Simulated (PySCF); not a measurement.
**CH8O3Si3 (SMILES O=C[SiH2]O[SiH2]O[SiH3]): density, localisation and related maps**

```xyz
15

O    -4.3054   -0.0538    0.3575
C    -3.2550    0.5181    0.2126
Si   -1.6225   -0.3528   -0.2906
O    -0.5731    0.8657   -0.4387
Si    0.9410    1.3995   -0.7063
O     1.9927    0.1917   -0.5376
Si    2.5840   -1.2472   -0.0734
H    -3.2139    1.6184    0.3831
H    -1.2121   -1.2634    0.7761
H    -1.7820   -1.0359   -1.5720
H     1.0117    1.8244   -2.0945
H     1.1857    2.3842    0.3351
H     3.4718   -0.9709    1.0548
H     3.2980   -1.7498   -1.2445
H     1.4748   -2.1203    0.3108
```

Geometry: GFN2-xTB.

Computed with PBE0/pcSseg-1, SCF density, gas phase, non-relativistic in PySCF 2.14.0.

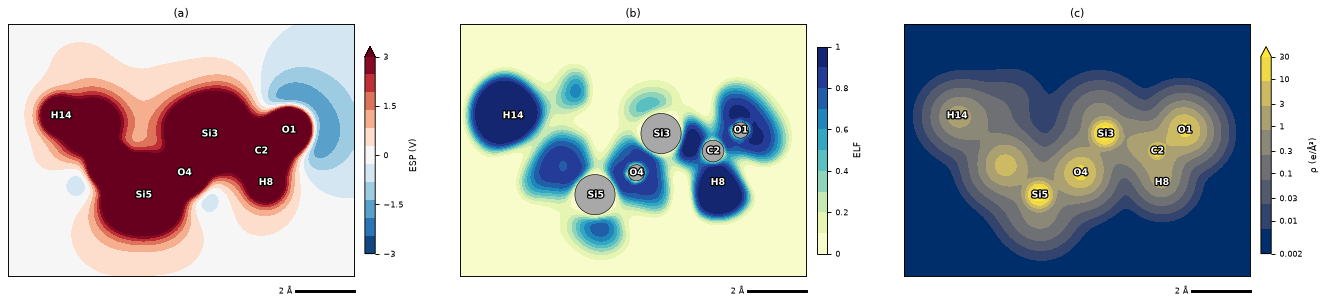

Figure 1. (a) molecular electrostatic potential; (b) electron localisation function; (c) electron density on the plane of atoms Si3, O4 and Si5. Grey discs cover the atomic cores in the ELF map.

What do the fields say about this system?

The plane passes through O, C, Si and H nuclei.
C–O (1.20 Å): the density is about 3.3 e/Å³ at the midpoint; the ELF peaks at about 0.85 between the atoms; a short, multiple covalent bond.
Si–O (1.61 Å): ρ at the midpoint is about 1.2 e/Å³; the ELF peaks at about 0.85 between the atoms; a short, strongly polar bond.
C–Si (1.92 Å): ρ is about 0.95 e/Å³ halfway; the ELF peaks at about 1 between the atoms (localised, covalent bonding).
C–H (1.11 Å): the density is about 2 e/Å³ at the midpoint; the ELF climbs to about 1 towards the hydrogen, as it does in any bond to H; an ordinary covalent bond to hydrogen.
The ELF also peaks beside O4, O6 and O1, away from the bonds: lone-pair regions.
In this plane, outside the dense part of the molecule, the potential is most negative (−1.9 V) near O1.

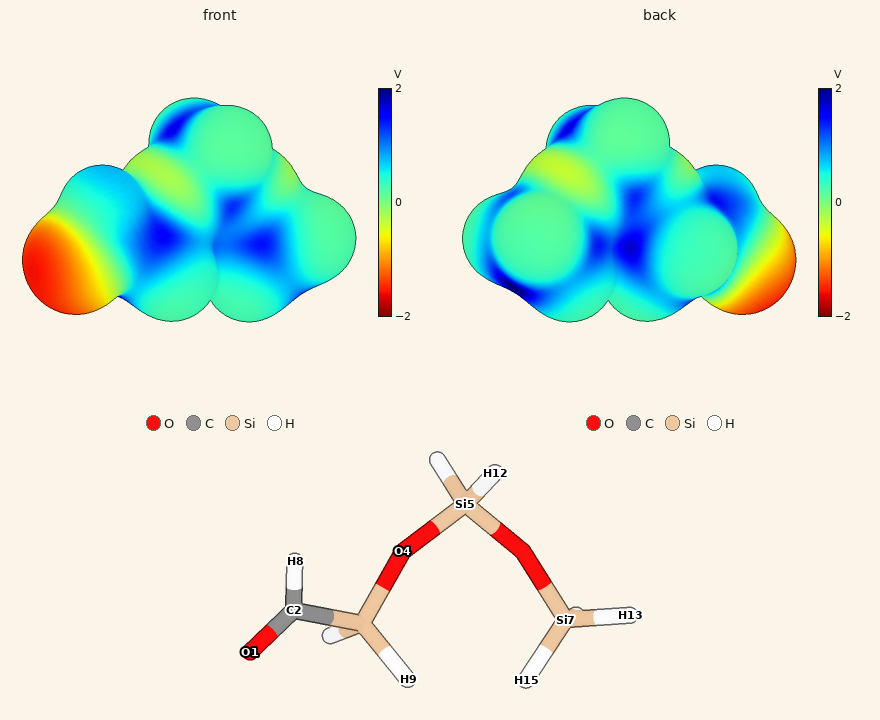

Figure 2. The electrostatic potential painted on the density surface at 0.002 e/bohr³, seen from the front and from behind; red is negative and blue positive. The bare structure is drawn below in the same view.

Describe the electrostatic potential map.

The most negative region (about −1.5 V) lies over O1, the most positive (about +1.8 V) over Si7. O1 is a likely acceptor of a hydrogen bond.

What dipole moment does the calculation give?

Its dipole moment is 2.70 D.

Cost: the PBE0/pcSseg-1 NMR shielding run behind this (15 atoms in its input) took 36 s on one thread of Arm Neoverse V1, with a peak memory of 0.81 GiB. The host was shared with other jobs.
